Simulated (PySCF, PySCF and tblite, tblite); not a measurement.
# AsH9SSi3: a path driven as pyramidal inversion, and NMR exchange, part 2 of 2

PySCF and tblite. Atoms count from 0.

## 9. Barriers, rates and exchange

The job: settings as JSON, then the geometry in Å.

```
{"job": {"smiles": "[SiH3]S[SiH]([SiH3])[AsH2]", "charge": 0, "mult": 1, "motion": "inversion", "what": "arsenic", "atoms": [4], "drives": [{"terms": [["t", [13, 2, 12, 4], 0.3333333333333333], ["t", [2, 12, 13, 4], 0.3333333333333333], ["t", [12, 13, 2, 4], 0.3333333333333333]], "neg": true, "n": 8}], "study": "path", "level": {"kind": "nmr", "xc": "PBE0", "basis": "pcSseg-1"}, "fields": [250, 400, 700], "first": 2, "seed": 93, "kind": "path"}, "charge": 0, "multiplicity": 1}
Si     2.810107     0.761201    -0.146937
S      1.245263    -0.070317    -1.319947
Si    -0.280721    -0.619410     0.158889
Si    -2.224264    -1.020041    -1.067856
As    -0.359989     0.945544     1.911846
H      3.889357     0.947000    -1.098924
H      3.141615    -0.180306     0.920591
H      2.325348     2.020677     0.424162
H      0.293189    -1.851641     0.742993
H     -2.638871     0.147351    -1.851217
H     -3.296927    -1.285762    -0.099240
H     -2.156849    -2.166927    -1.971875
H     -1.048142     1.961639     1.048373
H     -1.699794     0.410519     2.326975
```

Log:

```text
stationary points (kcal/mol above the start)
  n  kind          group   xTB      DFT    lowest mode
  0  minimum      C1       0.00     0.00      17.6
  1  saddle       C1      40.08    31.58    -966.2
  2  minimum      C1       0.67     0.40      23.3

GFN2-xTB energies: T/K, barrier G, reaction G (kcal/mol), k forward, k back (1/s)
 150.00    39.50     0.72   8.83e-46   9.88e-45
 200.00    39.54     0.73   2.58e-31    1.6e-30
 250.00    39.58     0.73    1.3e-22   5.68e-22
 298.15    39.62     0.74   5.61e-17   1.95e-16
 350.00    39.67     0.74   1.23e-12   3.59e-12
 400.00    39.72     0.75   1.65e-09   4.23e-09
 500.00    39.84     0.76   4.01e-05   8.61e-05

PBE0/pcSseg-1 + D3(BJ) energies: T/K, barrier G, reaction G (kcal/mol), k forward, k back (1/s)
 150.00    31.00     0.45   2.16e-33   9.78e-33
 200.00    31.04     0.46   5.05e-22   1.59e-21
 250.00    31.08     0.46   3.53e-15   8.94e-15
 298.15    31.12     0.47   9.58e-11   2.11e-10
 350.00    31.17     0.47   2.51e-07   4.96e-07
 400.00    31.22     0.48   7.29e-05   0.000133
 500.00    31.34     0.49      0.209      0.342
```

Barriers by level (kcal/mol; entropies in cal/(mol K)). Zero-point and thermal terms come from xTB in every row. ΔG‡ leaves symmetry out; the rate counts one path; effective ΔG‡, where given, is the barrier that would give that rate by Eyring's equation alone:

```tsv
level	ΔE‡	with zero-point	ΔH‡	ΔS‡	ΔG‡ (298 K)	ΔE of reaction	k at 298 K (1/s)	effective ΔG‡
GFN2-xTB	40.08	39.40	39.32	-1.0	39.62	0.67	5.6e-17	39.62
PBE0/pcSseg-1 + D3(BJ)	31.58	30.90	30.81	-1.0	31.12	0.40	9.6e-11	31.12
```

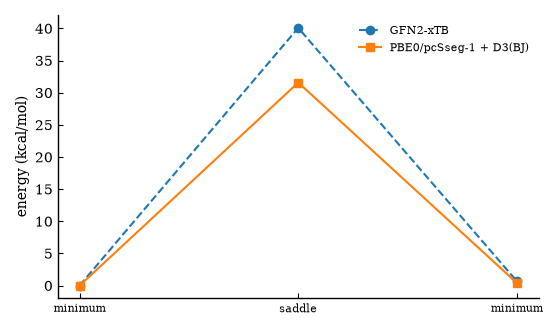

The xTB stationary points, at both levels.

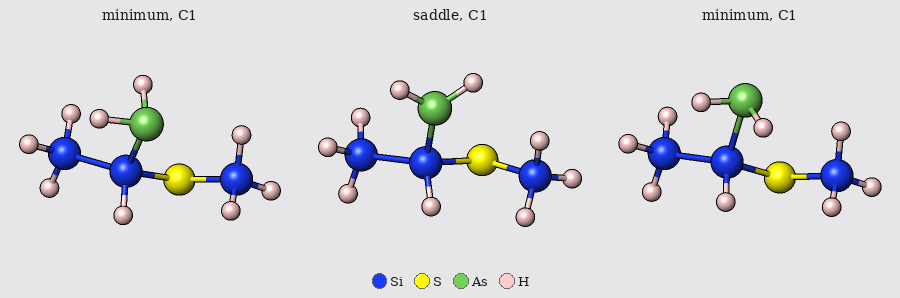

The stationary points in order.

Sites that the driver pairs across this motion, and where their lines would merge (no couplings; faster rotations or exchange between molecules can average them sooner):

```tsv
nucleus	sites: shielding (ppm)	proton frequency (MHz)	spread (Hz)	coalescence (K)	lines at 298 K
29Si	Si3: 450.1; Si3 (end): 454.7	250	228	648	–
29Si	Si3: 450.1; Si3 (end): 454.7	400	365	661	–
29Si	Si3: 450.1; Si3 (end): 454.7	700	638	677	–
1H	H12: 29.88; H12 (end): 29.37	250	127	633	–
1H	H12: 29.88; H12 (end): 29.37	400	203	645	–
1H	H12: 29.88; H12 (end): 29.37	700	355	660	–
1H	H8: 26.03; H8 (end): 25.75	250	70	618	–
1H	H8: 26.03; H8 (end): 25.75	400	112	630	–
1H	H8: 26.03; H8 (end): 25.75	700	196	644	–
1H	H5, H6, H7: 26.97; H5, H6, H7 (end): 27.04	250	18	586	–
1H	H5, H6, H7: 26.97; H5, H6, H7 (end): 27.04	400	29	597	–
1H	H5, H6, H7: 26.97; H5, H6, H7 (end): 27.04	700	51	610	–
```

Rows that set an atom against itself at the end compare its shielding in the two forms.

## 10. Shieldings, start: PBE0/pcSseg-1 in dichloromethane

The job: settings as JSON, then the geometry in Å.

```
{"job": {"kind": "nmr", "xc": "PBE0", "basis": "pcSseg-1", "solvent": "dichloromethane", "pop": false}, "charge": 0, "multiplicity": 1}
Si     2.810107     0.761201    -0.146937
S      1.245263    -0.070317    -1.319947
Si    -0.280721    -0.619410     0.158889
Si    -2.224264    -1.020041    -1.067856
As    -0.359989     0.945544     1.911846
H      3.889357     0.947000    -1.098924
H      3.141615    -0.180306     0.920591
H      2.325348     2.020677     0.424162
H      0.293189    -1.851641     0.742993
H     -2.638871     0.147351    -1.851217
H     -3.296927    -1.285762    -0.099240
H     -2.156849    -2.166927    -1.971875
H     -1.048142     1.961639     1.048373
H     -1.699794     0.410519     2.326975
```

Log:

```text
coarse grid: 55136 points
cycle   1  E = -3506.9013422228  dE = -8.095e-01  |g| = 7.076e-01  |ddm| = 3.476e+00
cycle   2  E = -3506.9038941053  dE = -2.552e-03  |g| = 5.194e-01  |ddm| = 7.690e-01
cycle   3  E = -3506.9324041223  dE = -2.851e-02  |g| = 9.444e-02  |ddm| = 5.339e-01
cycle   4  E = -3506.9340875092  dE = -1.683e-03  |g| = 1.556e-02  |ddm| = 1.383e-01
cycle   5  E = -3506.9341595495  dE = -7.204e-05  |g| = 2.161e-03  |ddm| = 2.753e-02
cycle   6  E = -3506.9341606119  dE = -1.062e-06  |g| = 9.125e-04  |ddm| = 3.875e-03
final grid: 108952 points
cycle   7  E = -3506.9341255430  dE = -1.233e-08  |g| = 1.141e-03  |ddm| = 2.907e-03
cycle   8  E = -3506.9341254661  dE =  7.691e-08  |g| = 1.398e-03  |ddm| = 2.801e-03
cycle   9  E = -3506.9341257856  dE = -3.195e-07  |g| = 4.342e-05  |ddm| = 1.413e-03
cycle  10  E = -3506.9341257862  dE = -5.984e-10  |g| = 4.983e-06  |ddm| = 8.002e-05
converged SCF energy = -3506.9341257862

GIAO shielding tensors (ppm)
atom      isotropic    diamagn.    paramagn.     s11        s22        s33       span
  0 Si     407.861     879.547    -471.686    373.542    402.738    447.302     73.761
  1 S      839.346    1061.298    -221.952    789.323    823.154    905.561    116.238
  2 Si     367.444     880.292    -512.848    308.137    376.468    417.727    109.590
  3 Si     449.694     879.829    -430.135    429.986    441.649    477.448     47.462
  4 As    1974.186    2880.134    -905.948   1800.125   1974.126   2148.307    348.182
  5 H       27.020      28.572      -1.552     22.738     24.414     33.908     11.171
  6 H       26.952      29.002      -2.050     23.441     24.881     32.535      9.094
  7 H       26.858      29.532      -2.675     21.980     26.990     31.603      9.623
  8 H       26.051      29.691      -3.640     22.201     24.610     31.342      9.141
  9 H       28.047      29.129      -1.082     24.753     26.423     32.964      8.211
 10 H       28.115      28.910      -0.794     24.101     26.545     33.700      9.599
 11 H       27.899      28.703      -0.804     24.012     25.532     34.152     10.140
 12 H       29.652      30.694      -1.042     22.593     24.756     41.608     19.015
 13 H       29.606      30.000      -0.395     21.993     24.220     42.604     20.612
```

Run time: 37 s. Hardware: 1 thread of Arm Neoverse N1, shared host; peak memory 0.96 GiB.

This run: HOMO -7.18 eV, LUMO -0.64 eV; dipole 2.03 D.

## 11. Single-point energy, saddle of leg 1: PBE0/pcSseg-1 in dichloromethane

The job: settings as JSON, then the geometry in Å.

```
{"job": {"kind": "sp", "xc": "PBE0", "basis": "pcSseg-1", "solvent": "dichloromethane", "pop": false}, "charge": 0, "multiplicity": 1}
Si     2.790532     0.684824    -0.144374
S      1.094043     0.357403    -1.370764
Si    -0.349282    -0.538319     0.000331
Si    -2.243614    -1.245154    -1.135409
As    -0.837427     1.053991     1.515526
H      3.800483     1.143954    -1.079110
H      3.142004    -0.576850     0.497755
H      2.442928     1.686065     0.864117
H      0.445938    -1.647414     0.584455
H     -2.826102    -0.242082    -2.025164
H     -3.220224    -1.527069    -0.075218
H     -2.063442    -2.480894    -1.897578
H     -0.157323     2.293118     1.887549
H     -2.018513     1.038427     2.377884
```

Log:

```text
coarse grid: 55136 points
cycle   1  E = -3506.8516661947  dE = -6.554e-01  |g| = 7.063e-01  |ddm| = 3.570e+00
cycle   2  E = -3506.8573720353  dE = -5.706e-03  |g| = 4.967e-01  |ddm| = 7.462e-01
cycle   3  E = -3506.8838278330  dE = -2.646e-02  |g| = 9.731e-02  |ddm| = 4.982e-01
cycle   4  E = -3506.8857880795  dE = -1.960e-03  |g| = 1.804e-02  |ddm| = 1.397e-01
cycle   5  E = -3506.8858908315  dE = -1.028e-04  |g| = 2.272e-03  |ddm| = 3.093e-02
cycle   6  E = -3506.8858921636  dE = -1.332e-06  |g| = 8.990e-04  |ddm| = 4.004e-03
final grid: 108952 points
cycle   7  E = -3506.8859605750  dE = -2.591e-08  |g| = 1.065e-03  |ddm| = 2.959e-03
cycle   8  E = -3506.8859605108  dE =  6.417e-08  |g| = 1.287e-03  |ddm| = 2.601e-03
cycle   9  E = -3506.8859608100  dE = -2.992e-07  |g| = 4.504e-05  |ddm| = 1.307e-03
cycle  10  E = -3506.8859608106  dE = -5.766e-10  |g| = 5.557e-06  |ddm| = 6.944e-05
converged SCF energy = -3506.8859608106
```

Run time: 18 s. Hardware: 1 thread of Arm Neoverse N1, shared host; peak memory 0.73 GiB.

Key values: HOMO -5.84 eV, LUMO -1.23 eV; dipole 1.54 D.

## 12. Shieldings, end: PBE0/pcSseg-1 in dichloromethane

The job: settings as JSON, then the geometry in Å.

```
{"job": {"kind": "nmr", "xc": "PBE0", "basis": "pcSseg-1", "solvent": "dichloromethane", "pop": false}, "charge": 0, "multiplicity": 1}
Si     2.735701     0.827657    -0.244609
S      1.197908    -0.092180    -1.387442
Si    -0.388184    -0.444785     0.084676
Si    -2.237081    -1.178672    -1.127558
As    -0.778195     1.497936     1.354688
H      3.806639     1.025602    -1.202389
H      3.107030    -0.070579     0.845789
H      2.205285     2.082158     0.297155
H      0.203070    -1.516968     0.911892
H     -2.737071    -0.157432    -2.052080
H     -3.314540    -1.438923    -0.163170
H     -2.026291    -2.407086    -1.889997
H      0.150689     1.051094     2.447275
H     -1.903838     0.796814     2.058552
```

Log:

```text
coarse grid: 55136 points
cycle   1  E = -3506.9006738935  dE = -8.080e-01  |g| = 7.071e-01  |ddm| = 3.472e+00
cycle   2  E = -3506.9032053273  dE = -2.531e-03  |g| = 5.187e-01  |ddm| = 7.718e-01
cycle   3  E = -3506.9319011801  dE = -2.870e-02  |g| = 9.459e-02  |ddm| = 5.356e-01
cycle   4  E = -3506.9335993330  dE = -1.698e-03  |g| = 1.536e-02  |ddm| = 1.387e-01
cycle   5  E = -3506.9336679112  dE = -6.858e-05  |g| = 2.283e-03  |ddm| = 2.731e-02
cycle   6  E = -3506.9336690861  dE = -1.175e-06  |g| = 9.279e-04  |ddm| = 4.023e-03
final grid: 108952 points
cycle   7  E = -3506.9337448447  dE = -2.406e-08  |g| = 1.138e-03  |ddm| = 3.291e-03
cycle   8  E = -3506.9337447713  dE =  7.340e-08  |g| = 1.389e-03  |ddm| = 2.874e-03
cycle   9  E = -3506.9337450958  dE = -3.245e-07  |g| = 4.431e-05  |ddm| = 1.450e-03
cycle  10  E = -3506.9337450965  dE = -6.667e-10  |g| = 5.376e-06  |ddm| = 8.701e-05
converged SCF energy = -3506.9337450965

GIAO shielding tensors (ppm)
atom      isotropic    diamagn.    paramagn.     s11        s22        s33       span
  0 Si     407.811     879.802    -471.991    371.011    400.185    452.236     81.225
  1 S      824.195    1061.178    -236.983    779.846    807.782    884.957    105.111
  2 Si     367.386     880.357    -512.971    299.802    381.670    420.687    120.884
  3 Si     453.948     879.654    -425.706    434.585    449.693    477.565     42.980
  4 As    1962.553    2879.480    -916.928   1877.474   1983.746   2026.439    148.965
  5 H       26.988      28.632      -1.644     22.699     24.362     33.904     11.205
  6 H       27.072      29.304      -2.232     23.561     24.740     32.915      9.354
  7 H       26.980      29.602      -2.622     21.991     27.640     31.308      9.317
  8 H       25.759      30.230      -4.470     21.618     24.540     31.120      9.501
  9 H       28.046      28.799      -0.753     24.626     26.351     33.162      8.535
 10 H       28.113      28.706      -0.593     24.011     26.474     33.855      9.844
 11 H       27.978      28.616      -0.637     24.111     25.650     34.174     10.064
 12 H       29.094      30.300      -1.206     21.194     24.611     41.477     20.283
 13 H       29.591      29.896      -0.306     21.712     24.638     42.423     20.711
```

It took 37 s on 1 thread of Arm Neoverse N1, shared host; peak memory 0.97 GiB.

In short: HOMO -7.17 eV, LUMO -0.61 eV; dipole 2.39 D.

## 13. Second level: PBE0/pcSseg-1 + D3(BJ), IEF-PCM dichloromethane

The job: settings as JSON, then the geometry in Å.

```
{"job": {"smiles": "[SiH3]S[SiH]([SiH3])[AsH2]", "charge": 0, "mult": 1, "motion": "inversion", "what": "arsenic", "atoms": [4], "drives": [{"terms": [["t", [13, 2, 12, 4], 0.3333333333333333], ["t", [2, 12, 13, 4], 0.3333333333333333], ["t", [12, 13, 2, 4], 0.3333333333333333]], "neg": true, "n": 8}], "study": "path", "level": {"kind": "nmr", "xc": "PBE0", "basis": "pcSseg-1", "wide": true, "solvent": "dichloromethane"}, "fields": [250, 400, 700], "first": 2, "seed": 93, "kind": "pathvar"}, "charge": 0, "multiplicity": 1}
Si     2.810107     0.761201    -0.146937
S      1.245263    -0.070317    -1.319947
Si    -0.280721    -0.619410     0.158889
Si    -2.224264    -1.020041    -1.067856
As    -0.359989     0.945544     1.911846
H      3.889357     0.947000    -1.098924
H      3.141615    -0.180306     0.920591
H      2.325348     2.020677     0.424162
H      0.293189    -1.851641     0.742993
H     -2.638871     0.147351    -1.851217
H     -3.296927    -1.285762    -0.099240
H     -2.156849    -2.166927    -1.971875
H     -1.048142     1.961639     1.048373
H     -1.699794     0.410519     2.326975
```

Log:

```text
stationary points (kcal/mol above the start)
  n  kind          group   xTB      DFT    lowest mode
  0  minimum      C1       0.00     0.00      17.6
  1  saddle       C1      40.08    30.38    -966.2
  2  minimum      C1       0.67     0.28      23.3

GFN2-xTB energies: T/K, barrier G, reaction G (kcal/mol), k forward, k back (1/s)
 150.00    39.50     0.72   8.83e-46   9.88e-45
 200.00    39.54     0.73   2.58e-31    1.6e-30
 250.00    39.58     0.73    1.3e-22   5.68e-22
 298.15    39.62     0.74   5.61e-17   1.95e-16
 350.00    39.67     0.74   1.23e-12   3.59e-12
 400.00    39.72     0.75   1.65e-09   4.23e-09
 500.00    39.84     0.76   4.01e-05   8.61e-05

PBE0/pcSseg-1 + D3(BJ) energies: T/K, barrier G, reaction G (kcal/mol), k forward, k back (1/s)
 150.00    31.00     0.45   2.16e-33   9.78e-33
 200.00    31.04     0.46   5.05e-22   1.59e-21
 250.00    31.08     0.46   3.53e-15   8.94e-15
 298.15    31.12     0.47   9.58e-11   2.11e-10
 350.00    31.17     0.47   2.51e-07   4.96e-07
 400.00    31.22     0.48   7.29e-05   0.000133
 500.00    31.34     0.49      0.209      0.342

PBE0/pcSseg-1 + D3(BJ), IEF-PCM dichloromethane energies: T/K, barrier G, reaction G (kcal/mol), k forward, k back (1/s)
 150.00    29.79     0.33   1.23e-31    3.7e-31
 200.00    29.83     0.33   1.05e-20   2.43e-20
 250.00    29.87     0.34      4e-14    7.9e-14
 298.15    29.91     0.34   7.34e-10   1.31e-09
 350.00    29.96     0.35   1.42e-06   2.35e-06
 400.00    30.01     0.36   0.000333    0.00052
 500.00    30.13     0.37      0.702       1.02
```

Barriers by level (kcal/mol; entropies in cal/(mol K)). Zero-point and thermal terms come from xTB in every row. ΔG‡ leaves symmetry out; the rate counts one path; effective ΔG‡, where given, is the barrier that would give that rate by Eyring's equation alone:

```tsv
level	ΔE‡	with zero-point	ΔH‡	ΔS‡	ΔG‡ (298 K)	ΔE of reaction	k at 298 K (1/s)	effective ΔG‡
GFN2-xTB	40.08	39.40	39.32	-1.0	39.62	0.67	5.6e-17	39.62
PBE0/pcSseg-1 + D3(BJ)	31.58	30.90	30.81	-1.0	31.12	0.40	9.6e-11	31.12
PBE0/pcSseg-1 + D3(BJ), IEF-PCM dichloromethane	30.38	29.69	29.61	-1.0	29.91	0.28	7.3e-10	29.91
```

## 14. What came out

This closing draws on all 2 parts.

```
                        quantity                               value
barrier (PBE0/pcSseg-1 + D3(BJ))  ΔE‡ 31.6, ΔG‡(298 K) 31.1 kcal/mol
              barrier (GFN2-xTB)                   ΔE‡ 40.1 kcal/mol
                   rate at 298 K                         9.6e-11 s⁻¹
                 end of the path         0.4 kcal/mol from the start
```

What this shows: The barrier is 31.6 kcal/mol at the DFT level (xTB: 40.1); with thermal terms and the count of paths the DFT value gives a rate of 9.6e-11 s⁻¹ at 298 K. An error of 1.4 kcal/mol changes that rate tenfold. The moving atom is hydrogen and the barrier is narrow, so tunnelling, which is left out, should speed the exchange. PBE0/pcSseg-1 + D3(BJ), IEF-PCM dichloromethane moves the barrier from 31.6 to 30.4 kcal/mol.
